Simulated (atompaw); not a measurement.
# Pseudopotential generation for Sm: PAW (atompaw), PBEsol

Do these settings give a usable potential? It is generated, then checked for scattering, ghosts and hardness.

The numbers are computed with atompaw 4.2.0.5 (PBEsol, scalar-relativistic, spin-unpolarised reference atom).

### Step 1. Starting point

Typed settings, in words:

* element: samarium (Sm, Z = 62)
* type: PAW
* frozen core: [Kr] 4d10
* valence charge: 16
* reference configuration: 4f6 5s2 5p6 5d0 6s2 6p0
* partial waves: 5s (bound): rc 1.85 bohr; 6s (bound): rc 3.00 bohr; 5p (bound): rc 1.75 bohr; 6p (bound, empty): rc 3.00 bohr; 5d (bound, empty): rc 3.00 bohr; 5d channel at 0.35 Ry: rc 3.00 bohr; 4f (bound): rc 0.90 bohr; 4f channel at 0.15 Ry: rc 0.90 bohr
* local potential: troulliermartins scheme with l = 4 at 0.5 Ry, radius 2.80 bohr
* core correction: smooth core density matched at 2.75 bohr
* augmentation charge: sinc compensation charge, radius 3.00 bohr; PAW radius 3.00 bohr; waves and projectors: custom polynom vanderbiltortho

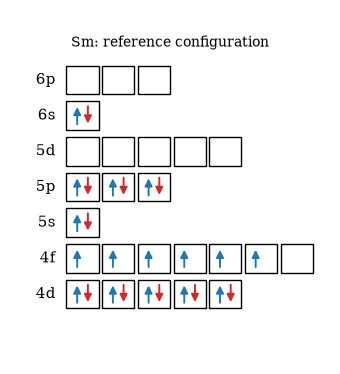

The outer shells as boxes. The arrows follow Hund's rule for the drawing; the calculation itself is spin-unpolarised.

The nodes and maxima of the atom's own shells, from an earlier all-electron run, set the scale for the radii.

All-electron outer shells of the reference configuration (PBEsol, scalar-relativistic, ld1.x):

```csv
shell,level (eV),outermost node (bohr),outermost maximum (bohr)
4p,-247.18,0.30,0.56
4d,-128.69,0.28,0.59
5s,-43.30,0.69,1.27
5p,-23.25,0.74,1.43
6s,-3.60,1.70,3.66
4f,-2.51,–,0.61
5d,-1.70,0.84,2.17
6p,-1.19,2.06,4.94
```

### Step 2. Generating the potential

Sm.input

```
Sm 62
GGA-PBESOL scalarrelativistic loggrid 2001 logderivrange -5 5 251
6 6 5 4 0 0
6 1 0
5 2 0
4 3 6
0 0 0
c
c
c
c
v
v
c
c
c
v
v
c
c
v
v
3
3.00 3.00 2.80 2.75
n
n
y
0.35
n
y
0.15
n
custom polynom vanderbiltortho sinc
4 0.5 troulliermartins
1.85
3.00
1.75
3.00
3.00
3.00
0.90
0.90
PWSCFOUT
UPFDX 0.0125d0 UPFXMIN -7.d0 UPFZMESH 62.d0
END
```

Command:

```console
$ atompaw < Sm.input > Sm.log
```

Output in the file Sm (summary file):

```text
 Completed calculations for Sm (AE)

 Exchange-correlation type: GGA, Perdew-Burke-Ernzerhof modified (PBEsol)

 Radial integration grid is logarithmic 
 r0 =   1.0892634E-04 h =   6.7534333E-03   n =      2001 rmax =   8.0000000E+01

 Scalar relativistic calculation

 AEatom converged in  36 iterations
   nz     =  62.00
   delta  =       6.397455275736E-15

 All Electron Orbital energies:         
  n  l      occupancy      energy
  1  0      2.0000000E+00 -3.4294613E+03
  2  0      2.0000000E+00 -5.6042904E+02
  3  0      2.0000000E+00 -1.2277113E+02
  4  0      2.0000000E+00 -2.4377716E+01
  5  0      2.0000000E+00 -3.1825363E+00
  6  0      2.0000000E+00 -2.6468042E-01
  2  1      6.0000000E+00 -4.9997103E+02
  3  1      6.0000000E+00 -1.0387476E+02
  4  1      6.0000000E+00 -1.8167596E+01
  5  1      6.0000000E+00 -1.7085985E+00
  6  1      0.0000000E+00 -8.7610040E-02
  3  2      1.0000000E+01 -7.8284970E+01
  4  2      1.0000000E+01 -9.4585304E+00
  5  2      0.0000000E+00 -1.2494949E-01
  4  3      6.0000000E+00 -1.8446330E-01

 Total energy
   Total                    :   -20847.07012799545919

 ---
 Completed calculations for Sm (SC)

 Exchange-correlation type: GGA, Perdew-Burke-Ernzerhof modified (PBEsol)

 Radial integration grid is logarithmic 
 r0 =   1.0892634E-04 h =   6.7534333E-03   n =      2001 rmax =   8.0000000E+01

 Scalar relativistic calculation

 SCatom converged in   5 iterations
   nz     =  62.00
   delta  =       7.187463376473E-16

 Valence Electron Orbital energies:         
  n  l      occupancy      energy
   5  0      2.0000000E+00 -3.1825363E+00
   6  0      2.0000000E+00 -2.6468042E-01
   5  1      6.0000000E+00 -1.7085985E+00
   6  1      0.0000000E+00 -8.7610040E-02
   5  2      0.0000000E+00 -1.2494949E-01
   4  3      6.0000000E+00 -1.8446330E-01

 Total energy
   Total                    :   -20847.07012798254073
   Valence                  :     -596.46586088842594

 PAW parameters: 
       lmax =            3
         rc =    3.0036347465589861     
        irc =         1515
   rc_shape =    3.0036347465589861     
    rc_vloc =    2.8074771552126645     
    rc_core =    2.7511669757510853     
   Vloc: Norm-conserving Troullier-Martins with l= 4;e=   5.0000E-01
   Projector type: polynomial pseudization + Vanderbilt ortho.
   Sinc^2 compensation charge shape zeroed at rc

 Number of basis functions     8
 No.   n  nodes  l      Energy         Cp coeff         Occ
  1    5    4    0   -0.3182536E+01  0.6023049E+00  0.2000000E+01
  2    6    5    0   -0.2646804E+00  0.1134961E+02  0.2000000E+01
  3    5    3    1   -0.1708599E+01  0.1464907E+01  0.6000000E+01
  4    6    4    1   -0.8761004E-01  0.6485022E+02  0.0000000E+00
  5    5    2    2   -0.1249495E+00  0.3949769E+02  0.0000000E+00
  6  999    3    2    0.3500000E+00  0.1654312E+01  0.0000000E+00
  7    4    0    3   -0.1844633E+00 -0.3428376E+03  0.6000000E+01
  8  999    1    3    0.1500000E+00 -0.2990158E+03  0.0000000E+00

 Eigenvalues of overlap operator (in the basis of projectors):
    1        1.90503378E-01
    2        4.10194021E-01
    3        6.09382344E-01
    4        9.59997550E-01
    5        4.93811274E+01
    6        8.07121194E+02
    7        1.36843020E+03
    8        7.29830186E+04

 Orbital leakage outside PAW augmentation regions
   orb  is_core?  %out_of_sphere
   1 0    T           0.00
   2 0    T           0.00
   3 0    T           0.00
   4 0    T           0.00
   5 0    F           0.52
   6 0    F          81.52
   2 1    T           0.00
   3 1    T          -0.00
   4 1    T           0.00
   5 1    F           2.89
   6 1    F          95.04
   3 2    T           0.00
   4 2    T           0.00
   5 2    F          48.80
   4 3    F           1.78

 Summary of PAW energies
   Total valence energy     :   -596.46585889961887
   Smooth energy            :     51.17888061901522
   One center               :   -647.64473951863408
   Smooth kinetic           :    111.93290544973780
   Vloc energy              :    -44.54610227621731
   Smooth exch-corr         :    -18.11356906351733
   One-center xc            :   -444.99074235884967
```

Wall time 15 s (1 thread of Intel Xeon Platinum 8488C, shared host).

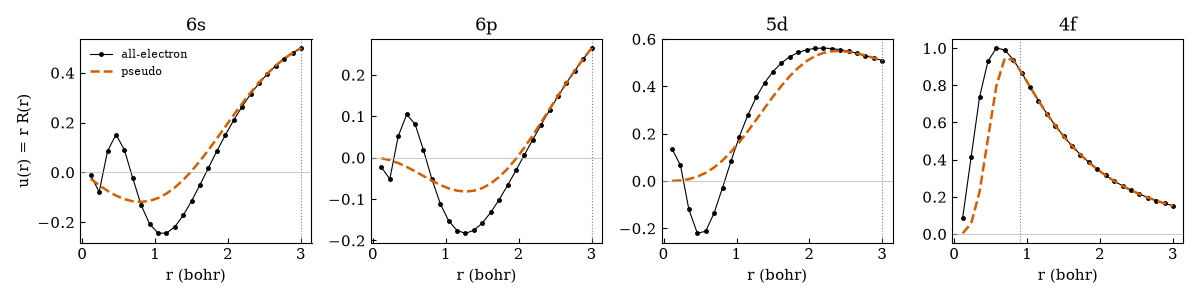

Bound waves of the atom and their pseudo partners (6s, 6p, 5d, 4f), with the matching radii dotted. The curves join 26 sampled radii, too few to resolve the innermost nodes.

### Step 3. Scattering by logarithmic derivatives

Taken from the files of the generation run. The phase is arctan(r·u′/u) with u = r·R, unwrapped, with energies in Ry. A pole is an energy at which the radial function vanishes at the test radius. The pseudo phase is shifted by a multiple of π to meet the all-electron one at the reference energy. Levels narrower than the energy grid can be missing from the poles. The last column is the largest difference on the grid between −1 and +1 Ry.

| channel | radius (bohr) | reference (Ry) | poles AE | poles PS | window around the reference with phases within 0.05 rad (Ry) | largest difference near zero (rad) |
| --- | --- | --- | --- | --- | --- | --- |
| s | 3.00 | -0.26 | -3.13, 2.48 | -3.13, 2.15 | below 2.5 | 0.015 |
| p | 3.00 | -0.09 | -1.54, 3.73 | -1.54, 3.15 | below 1.0 | 0.044 |
| d | 3.00 | -0.12 | 0.67 | 0.67 | the whole range | 0.000 |
| f | 3.00 | -0.18 | -0.14, 3.33 | -0.14, 3.23 | below 4.0 | 0.000 |

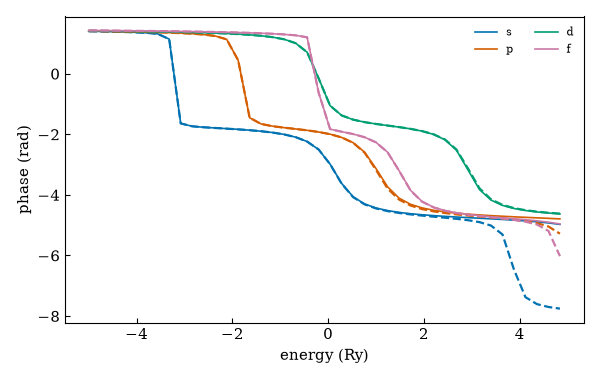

Phases by channel: all-electron solid, pseudo dashed.

### Step 4. Plane-wave convergence, by spherical Bessel functions

This step uses the generator's waves and projectors in a separate script. Basis: spherical Bessel functions vanishing at 20 bohr, q² up to the cutoff; potential fixed at the reference.

All-electron valence levels (Ry): 5s -3.1825, 6s -0.2647, 5p -1.7086, 6p -0.0876, 5d -0.1249, 4f -0.1845. The lowest levels of each channel (Ry) by cutoff; the last column sums, over occupied levels, occupation times the distance from the level at 400 Ry. A positive value at high cutoff is not a bound level.

| cutoff (Ry) | s #1 | s #2 | p #1 | p #2 | d #1 | f #1 | Σ f·Δε (mRy) |
| --- | --- | --- | --- | --- | --- | --- | --- |
| 8 | -3.1773 | -0.2646 | -1.5767 | -0.0874 | -0.1228 | 0.0932 | 2467.7 |
| 18 | -3.1822 | -0.2647 | -1.7077 | -0.0876 | -0.1249 | 0.0931 | 1671.0 |
| 35 | -3.1825 | -0.2647 | -1.7086 | -0.0876 | -0.1250 | 0.0931 | 1665.3 |
| 55 | -3.1825 | -0.2647 | -1.7086 | -0.0876 | -0.1250 | 0.0931 | 1665.0 |
| 90 | -3.1825 | -0.2647 | -1.7086 | -0.0876 | -0.1250 | 0.0925 | 1661.0 |
| 140 | -3.1825 | -0.2647 | -1.7086 | -0.0876 | -0.1250 | -0.1734 | 66.1 |
| 230 | -3.1825 | -0.2647 | -1.7086 | -0.0876 | -0.1250 | -0.1829 | 9.1 |
| 400 | -3.1825 | -0.2647 | -1.7086 | -0.0876 | -0.1250 | -0.1844 | 0.0 |

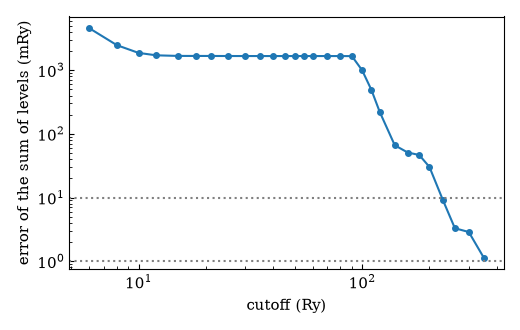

Occupation-weighted error of the valence levels against the cutoff; the dotted lines mark 10 and 1 mRy.

The sum stays within 10 mRy from 230 Ry and within 1 mRy only somewhere over 300 Ry. The sum leaves out empty levels, which can need more. Ghost test: no level below the all-electron spectrum of its channel (s, p, d, f tested).

### Step 5. Results

| quantity | value |
| --- | --- |
| cutoffs for 10 and 1 mRy, occupied levels | 230 Ry and over 300 Ry |
| bound ghosts | none found |
| largest phase difference near zero energy, channels read | 0.044 rad |
| lowest eigenvalue of the overlap (Bessel basis) | 0.544 (s) |
| share of valence orbitals outside the PAW sphere | 5s 1 %, 6s 82 %, 5p 3 %, 6p 95 %, 5d 49 %, 4f 2 % |
| UPF file | written |

In words: The potential is very hard: the looser tolerance needs 230 Ry. The tighter tolerance needs over 300 Ry, and converged work needs a cutoff nearer that. The slowest occupied level is 4f: taken alone it needs 260 Ry to come within 1 mRy, against 15 Ry for 5s. It is free of bound ghosts as far as tested. Near zero energy the largest phase difference among the channels read is 0.04 rad, in the p channel. All of this concerns the isolated atom, not yet a solid.
